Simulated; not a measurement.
# What other settings do to the phonons of Si2Pb (built on the sites of a database entry of CaGe2)

Wanted: the effect of changed and faulty phonon settings on Si2Pb (built on the sites of a database entry of CaGe2).

Program: an electronic-structure code. Level of theory: DFT PBEsol, scalar-relativistic, plane waves, PAW. Results are calculated unless marked as measured.

The structure was built from a prototype and need not be the compound's stable phase.

## (1) The starting structure

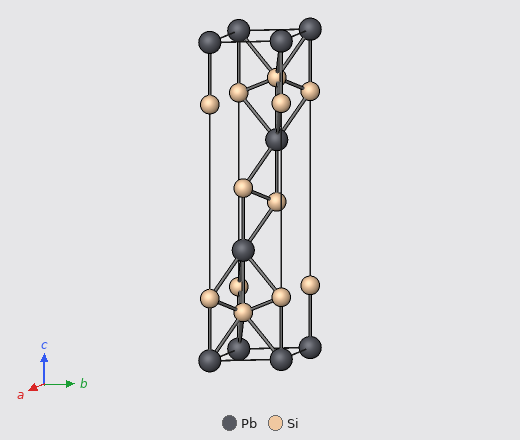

The cell as given, from a free direction (lead dark grey, silicon light orange). This picture shows the conventional cell, with its axes. Some periodic images of atoms are drawn too.

## (2) Zone-centre response

The cell comes from relaxations at this level that are not shown. The zone centre comes first: it holds the modes that light can see, as far as symmetry allows. No field response is asked, since the mesh shows no gap.

File input.yaml:

```yaml
crystal:
  lattice:
    - [1.8667691445, 1.0777776761, 5.6061059359]
    - [-1.8667691445, 1.0777776761, 5.6061059359]
    - [0.0, -2.1555613282, 5.606104787]
  atoms:
    - { symbol: Pb, position: [0.0, 0.0, 0.0] }
    - { symbol: Si, position: [0.8047604665, 0.8047604665, 0.8047604665] }
    - { symbol: Si, position: [0.1952395335, 0.1952395335, 0.1952395335] }
kpoints:
  mp_grid: { grid: [15, 15, 15] }
hamiltonian:
  xc: pbesol
scf:
  occupations: { method: methfessel_paxton, width: 0.2 }
output:
  eigenvalues: true
phonons:
  method: dfpt
```

Started as:

```bash
$ dft run input.yaml --threads 8 --pin off --max-ram 14336MiB --backend cpu --events-out ev --progress --plain --runs-dir out
```

Numbers of over 12 decimals in the logs are rounded to 6 here.

The program printed:

```text
Engine: dft, aarch64-unknown-linux-gnu
Pseudopotentials: kind: paw
Pseudopotential: Pb, paw, valence charge 14, recommended cutoff 420 eV (normal), Pb.paw
Pseudopotential: Si, paw, valence charge 4, recommended cutoff 420 eV (normal), Si.paw
Functional definition: PBEsol
  exchange = pbesol_x
  correlation = pbesol_c
Crystal: 3 atoms, lattice volume = 67.676 Å³
Basis set: ecut = 420 eV, 1309 PW (Γ), exchange–correlation on 90×90×90 points (8 copies of the dense FFT grid, shifted against one another)
Bands: 15, of which v1, the nominal top of the filled ones, is band 11 counted from 1 (10 counted from 0)
Symmetry: 12 space group operations
k-points: 904 of 3375 (irreducible under 2 space group operations, time reversal used)
Non-local potential: Pb, projectors of the file, l = 0: 2, l = 1: 2, l = 2: 2, l = 3: 2
Non-local potential: Si, projectors of the file, l = 0: 2, l = 1: 2, l = 2: 2
PAW form: soft (Blöchl's): semilocal exchange-correlation on the pseudo side does not see the compensation charge
PAW frozen core: Pb, regenerated for the run's functional, and the local potential with it (the file was generated under x = pbe(κ = 0.804, μ = 0.219515), c = pbe(β = 0.066725))
PAW frozen core: Si, regenerated for the run's functional, and the local potential with it (the file was generated under x = pbe(κ = 0.804, μ = 0.219515), c = pbe(β = 0.066725))
PAW one-centre angular grid: Pb, 590 points (default); XC on 64 Gauss nodes
PAW one-centre angular grid: Si, 110 points (default); XC on 64 Gauss nodes
Initial density: superposition of atomic densities (neutral atoms: chi_scale 0, normalization atom), corrected by the library's trained network
Initial wavefunctions: pseudopotential atomic-orbital guess
Functional: x = pbesol(κ = 0.804, μ = 0.123457), c = pbesol(β = 0.046)
SCF iter   1: F=—  HF=-12997.256491 eV  |F-HF|=—  |Δ(HF+E_count)|=         —  Δρ=2.61e-3  dr2=8.07e-3  ethr=1.77e-3  ⟨swp⟩=6.0  Hψ=78947  notcnv=0
preconditioner: auto → Kerker (q_TF=auto, 2.262 Å⁻¹)  [metal: Δε(μ)=0.011 eV  Ē_g=13.154 eV  σ=0.200 eV  W_gap=0.05  n_scr=16 (ndim 8)  ℏωp=21.2 eV  f_vac=0.000  D(μ)=0.92/eV (n_scr^D=2)]
SCF iter   2: F=—  HF=-12997.254450 eV  |F-HF|=—  |Δ(HF+E_count)|=   2.04e-3  S|Δr|=    0.00e0  Δρ=1.64e-3  dr2=3.12e-3  ethr=3.67e-5  ⟨swp⟩=1.0  Hψ=20813  notcnv=0
SCF iter   3: F=—  HF=-12997.253774 eV  |F-HF|=—  |Δ(HF+E_count)|=   6.76e-4  S|Δr|=    0.00e0  Δρ=4.09e-4  dr2=8.74e-5  ethr=1.42e-5  ⟨swp⟩=3.0  Hψ=23806  notcnv=0
SCF iter   4: F=—  HF=-12997.253749 eV  |F-HF|=—  |Δ(HF+E_count)|=   2.43e-5  S|Δr|=    0.00e0  Δρ=1.98e-4  dr2=2.63e-5  ethr=3.97e-7  ⟨swp⟩=2.0  Hψ=22047  notcnv=0
SCF iter   5: F=—  HF=-12997.253742 eV  |F-HF|=—  |Δ(HF+E_count)|=   7.15e-6  S|Δr|=    0.00e0  Δρ=3.00e-5  dr2=1.24e-6  ethr=1.19e-7  ⟨swp⟩=2.0  Hψ=22987  notcnv=0
SCF iter   6: F=—  HF=-12997.253749 eV  |F-HF|=—  |Δ(HF+E_count)|=   6.82e-6  S|Δr|=    0.00e0  Δρ=7.31e-6  dr2=1.01e-7  ethr=5.64e-9  ⟨swp⟩=2.4  Hψ=20741  notcnv=0
SCF iter   7: F=—  HF=-12997.253749 eV  |F-HF|=—  |Δ(HF+E_count)|=   1.71e-8  S|Δr|=    0.00e0  Δρ=3.52e-6  dr2=8.78e-9  ethr=4.59e-10  ⟨swp⟩=2.8  Hψ=22643  notcnv=0
SCF iter   8: F=—  HF=-12997.253749 eV  |F-HF|=—  |Δ(HF+E_count)|=   1.41e-9  S|Δr|=    0.00e0  Δρ=4.06e-7  dr2=1.63e-10  ethr=3.99e-11  ⟨swp⟩=2.0  Hψ=23039  notcnv=0
SCF iter   9: F=-12997.253749 eV  HF=-12997.253749 eV  |F-HF|=1.27e-11  |Δ(HF+E_count)|=  3.82e-11  S|Δr|=    0.00e0  Δρ=9.67e-8  dr2=8.03e-12  ethr=1.00e-12  ⟨swp⟩=5.5  Hψ=78088  notcnv=0
SCF 1 converged in 9 iterations: F = -12997.253749 eV  dr2 = 8.03e-12
  greatest PAW one-centre occupation: 0.979 electrons in one spin orbital (limit 2), on the Pb atom at site 0 (counted from 0), in its partial waves of l = 2
DFPT response loops at Γ: preconditioner auto → Kerker (q_TF=auto, 2.262 Å⁻¹) (partly filled bands, converged f_vac=0.000); β = 1.00, the filter's whole step (`scf.mixing.beta` (0.50) is not read by the response loops under this deck's `scf.mixing.preconditioner`; to damp them name `kerker` or `kerker_dos`, under which they read `scf.mixing.beta`, and type it under 1.00, their step now; both keys bind the ground state too); Broyden in place of MSR1
SCF converged after 9 iterations
Stability not checked: this state was not tested for a lower state beside it, because cold or Methfessel-Paxton smearing, or corrected tetrahedra, fill the levels in a way that the test cannot read (fill_not_monotonic; see scf.lower_state_search)
Free energy (F): -12997.253749 eV
Harris-Foulkes:  -12997.253749 eV  (|F-HF|=1.27e-11)
Internal energy: -12997.253359 eV  (E = F + TS)
E sigma→0 (E₀):  -12997.253651 eV
Entropy (-TS):   -0.000391 eV (-0.130 meV/atom)
Fermi energy:    8.865923 eV
--- Per-component energies (eV) ---
  E_band       = -37.932003
  E_kinetic    = 368.469027
  E_local      = -1277.466772  (includes V_loc(G=0)·N_el)
  E_nonlocal   = 403.992098
  E_hartree    = 516.342898
  E_xc         = -328.601467
  E_vxc        = -226.598893  (∫ρ·V_xc dr)
  E_paw        = -11252.588852  (= ΣΔE_a)
  E_vpaw       = -339.013263  (= ΣTr[D̂ρ^β])
  E_aug_tail   = 0.000058  (compensation charges beyond the density's cutoff)
  E_ewald      = -1427.525586
  E_core_change = 0.125238  (= ΣΔE_core)
  E_smearing   = -0.000391  (= −TS)
  E_closure    = -0.000000  (closes the sum)
  Σ components = -12997.253749   (vs F -12997.253749, Δ=0.00e0)
--- Band table (eV; the first three rows and the last of 904) ---
  k-point 0: bands = [... 7 lower, 2.8818, 8.3976, 8.3976, 10.8489, 11.9869, 11.9869, 12.1798, 12.7717]
  k-point 1: bands = [... 7 lower, 2.9655, 7.8091, 8.2689, 11.2332, 11.3052, 12.0071, 12.1945, 12.6131]
  k-point 2: bands = [... 7 lower, 3.2079, 6.6866, 7.9635, 10.1216, 11.1563, 12.0914, 12.7307, 12.8890]
  k-point 903: bands = [... 7 lower, 7.0144, 7.9417, 8.0798, 8.1034, 11.5532, 11.9700, 12.1472, 13.4360]
--- Phonons (Γ-DFPT): 4 representative perturbations + reference, on 904 of 3375 k-points (Σ response iterations 12) ---
  k mesh reduced under 2 symmetry operations, with k and −k counted as one. Each operation leaves every solved perturbation unchanged. A smaller set is not used because it would not reduce the number of displacements times k-points to solve
  ASR residual: 6.314e-5 → 0.000e0 eV/Å²; symmetrization residual: 1.639e-4 eV/Å²
  ASR residual per site (eV/Å²): 6.31e-5 2.24e-5 2.24e-5
  Γ frequencies (cm⁻¹): 0.00 0.00 0.00 48.56 48.56 118.10 323.30 450.70 450.70
  non-analytic LO–TO correction: not included (Born effective charges unavailable; polar crystals: no LO–TO splitting at Γ)
```

The job ended after 2.6 min (8 threads of Arm Neoverse N1, shared host; peak memory 3.1 GiB).

Numbers from this step:

| Property | Result |
| --- | --- |
| volume per atom | 22.56 Å³ |
| gap on the k-mesh | 0 eV |
| sum-rule residual before enforcement | 6.31e-5 eV/Å² |
| point group | -3m |
| highest optical mode at the zone centre (no LO-TO term) | 450.7 cm⁻¹ |
| lowest optical zone-centre mode | 48.56 cm⁻¹ |

Patterns of degenerate modes are one choice out of their space. The modes at Γ (shares of kinetic energy by element, %):

| mode | frequency (cm⁻¹) | symmetry | Pb % | Si % |
| --- | --- | --- | --- | --- |
| 1 | 0.0 | acoustic | 79 | 21 |
| 2 | 0.0 | acoustic | 79 | 21 |
| 3 | 0.0 | acoustic | 79 | 21 |
| 4 | 48.6 | Eu | 21 | 79 |
| 5 | 48.6 | Eu | 21 | 79 |
| 6 | 118.1 | A2u | 21 | 79 |
| 7 | 323.3 | A1g | 0 | 100 |
| 8 | 450.7 | Eg | 0 | 100 |
| 9 | 450.7 | Eg | 0 | 100 |

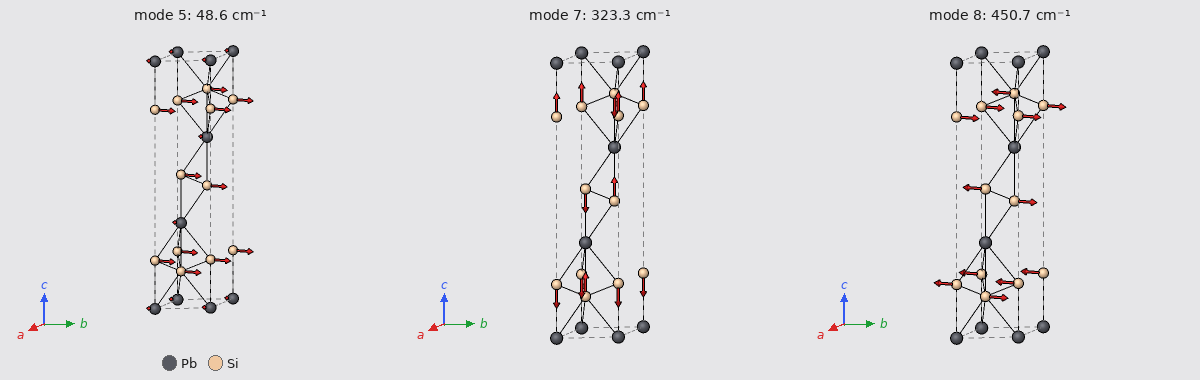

Displacement patterns of modes 5, 7 and 8 at Γ; arrows are exaggerated. Some periodic images of atoms are drawn too.

Before it was imposed, the acoustic sum rule was missed by 6.3e-5 eV/Å². Small misses are needed for a sound result but don't prove that mesh and cutoff are converged. The lowest optical mode is real, 48.6 cm⁻¹.

## (3) The dispersion

Stability and thermal properties need the whole zone. Linear response on a 3×3×3 q mesh gives force constants as far as a supercell of that size would.

input.yaml: that of step 2 with these lines changed.

```diff
@@ -19 +19,9 @@
   method: dfpt
+  qmesh: [3, 3, 3]
+  temperatures: { t_max: 1000, t_step: 50 }
+  qpath:
+    path:
+      - [[0.0, 0.0, 0.0], [0.5, 0.5, 0.5], [0.80869302, 0.19130698, 0.5]]
+      - [[0.5, -0.19130698, 0.19130698], [0.5, 0.0, 0.0], [0.0, 0.0, 0.0], [0.34565349, -0.34565349, 0.0]]
+      - [[0.65434651, 0.0, 0.34565349], [0.5, 0.0, 0.5], [0.0, 0.0, 0.0]]
+    npoints: 10
```

The program printed:

```text
Warning: phonons: the dynamical matrix that this run interpolates holds no multipole term above the dipole-dipole one, and a site of this crystal is no centre of inversion, so its interpolated transverse optical and acoustic branches and sound speeds can stay off near Gamma, and the density of states and the thermodynamics with them. What a run solves at a wave vector of phonons.qpoints, Gamma apart, where the deck admits one, is free of this, and under fd what a larger phonons.supercell samples
[...]
Crystal: 3 atoms, lattice volume = 67.676 Å³
Basis set: ecut = 420 eV, 1309 PW (Γ), exchange–correlation on 90×90×90 points (8 copies of the dense FFT grid, shifted against one another)
Bands: 15, of which v1, the nominal top of the filled ones, is band 11 counted from 1 (10 counted from 0)
Symmetry: 12 space group operations
k-points: 344 of 3375
[...]
SCF iter   1: F=—  HF=-12997.256474 eV  |F-HF|=—  |Δ(HF+E_count)|=         —  Δρ=2.61e-3  dr2=8.07e-3  ethr=1.77e-3  ⟨swp⟩=6.0  Hψ=30056  notcnv=0
[...]
SCF iter   9: F=-12997.253749 eV  HF=-12997.253749 eV  |F-HF|=3.64e-12  |Δ(HF+E_count)|=  3.82e-11  S|Δr|=    0.00e0  Δρ=9.61e-8  dr2=8.00e-12  ethr=1.00e-12  ⟨swp⟩=5.6  Hψ=29753  notcnv=0
SCF 1 converged in 9 iterations: F = -12997.253749 eV  dr2 = 8.00e-12
[...]
iter 1 solved again at ethr=1.64e-7 eV; its pass at ethr=3.10e-3 eV (dr2=3.62e-5 eV) is discarded
SCF iter   1: F=—  HF=-12997.253742 eV  |F-HF|=—  |Δ(HF+E_count)|=         —  Δρ=2.28e-7  dr2=4.24e-11  ethr=1.64e-7  ⟨swp⟩=3.8  Hψ=47940  notcnv=0
eigensolver tolerance schedule: the retry pair's looser diagonalisation over-reported the residual by 851854.38 of it (diagonalisation noise at an unbounded share of the residual, at the tolerance the schedule requests for it); recorded, not acted on — ethr = c·dr2/N_el stays at c = 1.0e-1
[...]
SCF iter   2: F=—  HF=-12997.253749 eV  |F-HF|=—  |Δ(HF+E_count)|=   6.70e-6  S|Δr|=    0.00e0  Δρ=9.99e-8  dr2=6.96e-12  ethr=1.00e-12  ⟨swp⟩=3.6  Hψ=28065  notcnv=0
SCF iter   3: F=-12997.253749 eV  HF=-12997.253749 eV  |F-HF|=1.82e-12  |Δ(HF+E_count)|=  3.64e-12  S|Δr|=    0.00e0  Δρ=6.57e-8  dr2=3.42e-12  ethr=1.00e-12  ⟨swp⟩=1.0  Hψ=11696  notcnv=0
SCF 2 converged in 3 iterations: F = -12997.253749 eV  dr2 = 3.42e-12
phonons: the bands overlap, so this run is a metal and interpolates without the dipole-dipole term. If the crystal is really an insulator or semiconductor, its LO-TO splitting is missing
NSCF: frozen V_eff on 344 k-points
WARN: eigensolver did not converge in 46 slots of this pass, the one above among them; of largest residual over every band (k=44): 1 band(s) unlocked (lowest unlocked band 14, counted from 0; max residual 2.53e-2 eV among the unlocked bands, 2.53e-2 eV over every band); of lowest unlocked band (k=3): band 14
[...]
DFPT response loops at q = (0, 0, 0) (fractional): preconditioner auto → Kerker (q_TF=auto, 2.262 Å⁻¹) (partly filled bands, converged f_vac=0.000); β = 1.00, the filter's whole step (`scf.mixing.beta` (0.50) is not read by the response loops under this deck's `scf.mixing.preconditioner`; to damp them name `kerker` or `kerker_dos`, under which they read `scf.mixing.beta`, and type it under 1.00, their step now; both keys bind the ground state too); Broyden in place of MSR1
[...]
SCF converged after 9 iterations
[...]
Free energy (F): -12997.253749 eV
[...]
Internal energy: -12997.253359 eV  (E = F + TS)
E sigma→0 (E₀):  -12997.253651 eV
Entropy (-TS):   -0.000391 eV (-0.130 meV/atom)
Fermi energy:    8.865923 eV
[...]
--- Band table (eV; the first three rows and the last of 344) ---
  k-point 0: bands = [... 7 lower, 2.8818, 8.3976, 8.3976, 10.8489, 11.9869, 11.9869, 12.1798, 12.7717]
  k-point 1: bands = [... 7 lower, 2.9655, 7.8091, 8.2689, 11.2332, 11.3052, 12.0071, 12.1945, 12.6131]
  k-point 2: bands = [... 7 lower, 3.2079, 6.6866, 7.9635, 10.1216, 11.1563, 12.0914, 12.7307, 12.8890]
  k-point 343: bands = [... 7 lower, 7.0144, 7.9417, 8.0798, 8.1034, 11.5532, 11.9700, 12.1472, 13.4360]
--- Phonons (Γ-DFPT): 4 representative perturbations + reference (Σ response iterations 12) ---
  ASR residual: 7.102e-5 → 0.000e0 eV/Å²; symmetrization residual: 1.037e-5 eV/Å²
  ASR residual per site (eV/Å²): 7.10e-5 2.05e-5 2.05e-5
  Γ frequencies (cm⁻¹): 0.00 0.00 0.00 48.56 48.56 118.10 323.30 450.70 450.70
--- Phonons (arbitrary-q DFPT): 6 irreducible q on the 3×3×3 mesh ---
  q = [0.0000, 0.0000, 0.0000] (star 1, of the zone-centre solve; hermiticity 1.96e-6, symmetrization 4.30e-7): -0.00 0.00 0.00 48.56 48.56 118.10 323.30 450.70 450.70
  q = [0.0000, 0.0000, 0.3333] (star 6, 6 solved perturbations on 1800 of 3375 k-point pairs; hermiticity 1.62e-6, symmetrization 4.70e-12): 26.85 34.00 49.92 95.06 125.87 144.71 334.67 421.26 428.96
  q = [0.0000, 0.3333, 0.3333] (star 6, 4 solved perturbations in 10350 linear systems a pass and spin channel, the states on 3375 of 3375 k-point pairs; hermiticity 2.36e-4, symmetrization 1.18e-4): 29.33 41.19 55.48 106.81 140.47 148.97 330.84 420.99 428.48
[...]
sum rule: each row above includes the acoustic sum rule's correction from the zone centre's row sums; it moved no ω² by more than (0.45 cm⁻¹)²
  mesh force constants: q→R imaginary residual 0.00e0; ASR residual 7.102e-5 → 0.000e0 eV/Å²; symmetrization residual 1.954e-14 eV/Å²
  interpolated dispersion: 73 rows × 9 modes
  density of states and harmonic sums: on the 21×21×21 q-mesh, interpolated from the force constants of a 3×3×3 supercell (no non-analytic term)
  largest difference from the sums on the solved wave vectors: F 2.60e-2 eV, S 3.55e-5 and C_V 9.55e-6 eV/K
  zero-point energy: 0.104611 eV/cell   skipped modes (ω ≤ 0): 3   left out of the sums: 3.60e-5 of the cell's modes: C_V's classical limit lies that fraction below 3 k_B per atom; for a crystal, a wire or a layer, F and S can be off by more, and a phonons.interpolated_qmesh denser along its periods is the remedy for the sampling
```

Elapsed: 33 min, on 8 threads; peak memory 7.4 GiB; 4.2 h of CPU time.

Numbers from this step:

```
sum-rule residual before enforcement                       : 7.10e-5 eV/Å²
lowest frequency on the path                               : 0 cm⁻¹
highest frequency on the path or at a solved wavevector    : 450.8 cm⁻¹
mean frequency                                             : 187.5 cm⁻¹
Debye temperature (second moment)                          : 449 K
logarithmic mean frequency                                 : 125 cm⁻¹
lowest mode on the q mesh (acoustic modes at Γ apart)      : 22.52 cm⁻¹
zero-point energy per atom                                 : 34.87 meV
heat capacity at 300 K                                     : 22.56 J/(mol atoms K)
vibrational entropy at 300 K                               : 39.01 J/(mol atoms K)
edges of the widest gap between branches, on path and mesh : 178.2, 312 cm⁻¹
```

Frequencies (cm⁻¹) solved at each irreducible wavevector; negative means imaginary. Frequencies by wavevector, by row:

| q in reciprocal lattice units | star | mode 1 | mode 2 | mode 3 | mode 4 | mode 5 | mode 6 | mode 7 | mode 8 | mode 9 |
| --- | --- | --- | --- | --- | --- | --- | --- | --- | --- | --- |
| 0 0 0 | 1 | 0 | 0 | 0 | 48.6 | 48.6 | 118.1 | 323.3 | 450.7 | 450.7 |
| 0 0 0.3333 | 6 | 26.9 | 34 | 49.9 | 95.1 | 125.9 | 144.7 | 334.7 | 421.3 | 429 |
| 0 0.3333 0.3333 | 6 | 29.3 | 41.2 | 55.5 | 106.8 | 140.5 | 149 | 330.8 | 421 | 428.5 |
| 0 0.3333 -0.3333 | 6 | 36.7 | 45.2 | 53 | 126.4 | 133.6 | 178 | 362.2 | 364.2 | 428.8 |
| 0.3333 0.3333 0.3333 | 2 | 22.5 | 22.5 | 64.6 | 64.6 | 66.2 | 148.4 | 322.1 | 450.8 | 450.8 |
| 0.3333 0.3333 -0.3333 | 6 | 33.5 | 47.9 | 58.5 | 104.1 | 127.6 | 140.2 | 336.3 | 421.8 | 428.6 |

Symmetry leaves 6 wavevectors to solve. The lowest mode among them, the acoustic zeros apart, lies at q = (0.333, 0.333, 0.333) and is real, 22.5 cm⁻¹.

(Continued in part 2 of 2.)

[Logs are printed without paths, hosts, clocks, repeated set-up lines and the standing remarks that a program may print on its own settings, such as how far it seeks lower states.]

[Hosts, paths, dates, database ids (printed as entryN), source tags and the programs' standing remarks are cut or masked in the printed files.]
